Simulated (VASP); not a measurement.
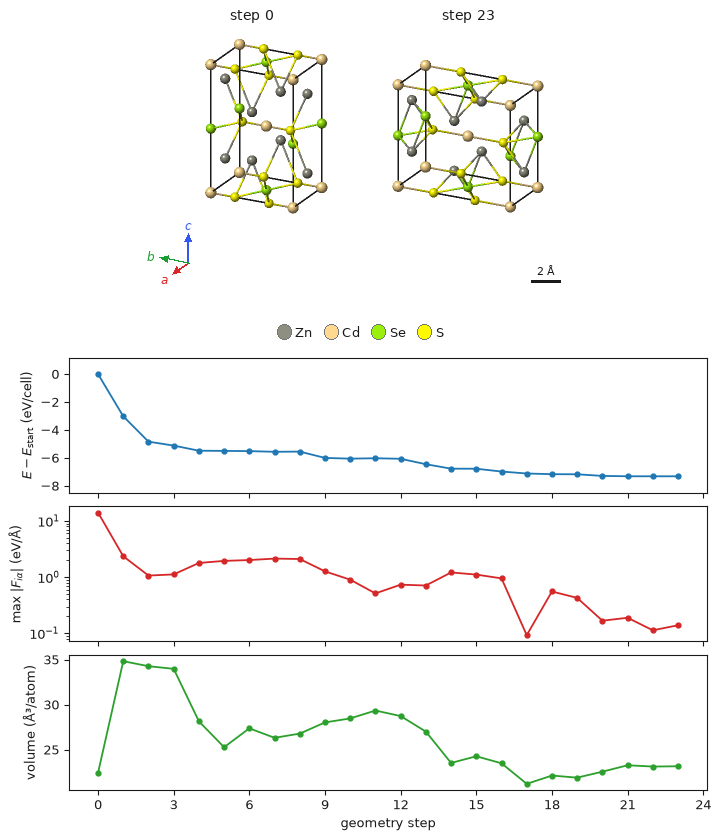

First and last geometry of a relaxation of crystalline Zn2CdSeS2 (a generated structure, set up in Immm), with the history of the run. A ball-and-stick model of the conventional cell (2 times the calculation's cell), seen from a free direction. Lengths and directions refer to the drawn axes.

The run lets cell and atoms move.

The calculation used VASP, Kohn-Sham DFT of a periodic cell, PBE, VASP PAW PBE potentials, recommended.

Input file:
```
SYSTEM = Zn2CdSeS2
PREC = Normal
ENCUT = 520
EDIFF = 1E-4
ISMEAR = 0
SIGMA = 0.15
LREAL = .False.
LASPH = .True.
NELM = 60
ALGO = Fast
ISIF = 3
LWAVE = .False.
LCHARG = .False.
GGA = PE
IBRION = 2
NSW = 24
EDIFFG = -0.08
```

Run as
```bash
cat potpaw_PBE.64/Zn/POTCAR potpaw_PBE.64/Cd/POTCAR potpaw_PBE.64/Se/POTCAR potpaw_PBE.64/S/POTCAR > POTCAR
mpirun -np 1 vasp_std > vasp.out
```

Did the run converge, and what did it change?

The relaxation stopped without meeting its thresholds, so the last structure isn't shown to be converged. After 23 geometry steps the energy has fallen by 7.315 eV per cell of the calculation. The largest force component goes from 14 to 0.14 eV/Å. The pressure goes from 26.75 to 0.28 GPa. The largest moves relative to the cell, 0.43 Å, are those of Zn atoms. Largest moves by element: Zn 0.43 Å, S 0.19 Å. Se and Cd stay in place. The volume changes by +3.3 %, with a 4.392 → 4.196 Å (−4.5 %), b 6.421 → 8.758 Å (+36.4 %), c 9.544 → 7.565 Å (−20.7 %). Some distances before and after: Cd–S 1.883 → 2.761 Å, Se–Zn 3.690 → 2.845 Å, S–Zn 3.249 → 2.513 Å, S–S 2.654 → 3.236 Å. Bond angles that change, for instance: S–Se–S 62.3° → 75.3°, S–Se–S 117.7° → 104.7°, Se–S–Se 117.7° → 104.7°. The space group stays Immm (No. 71).

| step | E − E(0), meV/atom | largest force component, eV/Å | pressure, GPa | volume, Å³/atom |
| --- | --- | --- | --- | --- |
| 0 | 0.00 | 14.1711 | 26.75 | 22.429 |
| 1 | -503.20 | 2.3572 | 2.45 | 34.826 |
| 2 | -805.82 | 1.0678 | 1.80 | 34.273 |
| 3 | -852.86 | 1.1192 | 1.51 | 33.979 |
| 4 | -913.84 | 1.7901 | 0.71 | 28.152 |
| 5 | -916.17 | 1.9495 | 3.81 | 25.277 |
| 6 | -918.80 | 2.0172 | 1.08 | 27.373 |
| 7 | -926.83 | 2.1422 | 2.37 | 26.323 |
| 8 | -924.65 | 2.1059 | 1.89 | 26.790 |
| 9 | -999.86 | 1.2678 | -2.40 | 28.031 |
| 10 | -1008.73 | 0.9019 | -2.86 | 28.473 |
| 11 | -1003.88 | 0.5136 | -4.77 | 29.351 |
| 12 | -1010.33 | 0.7346 | -3.80 | 28.736 |
| 13 | -1075.06 | 0.7097 | -3.06 | 27.011 |
| 14 | -1128.13 | 1.2128 | 0.04 | 23.532 |
| 15 | -1128.96 | 1.1112 | -0.54 | 24.273 |
| 16 | -1162.41 | 0.9512 | -0.78 | 23.494 |
| 17 | -1185.84 | 0.0925 | 5.54 | 21.213 |
| 18 | -1194.03 | 0.5557 | 2.39 | 22.132 |
| 19 | -1195.17 | 0.4272 | 3.32 | 21.900 |
| 20 | -1214.54 | 0.1674 | 1.50 | 22.563 |
| 21 | -1218.90 | 0.1889 | 0.39 | 23.275 |
| 22 | -1219.22 | 0.1130 | 0.78 | 23.132 |
| 23 | -1219.20 | 0.1389 | 0.28 | 23.163 |

Time and hardware: the PBE cell relaxation behind this (6 atoms in its input) lasted 11 min of wall time on one MPI rank of AMD EPYC 9R45 (Zen 5). The host was shared with other jobs, which can slow a run.
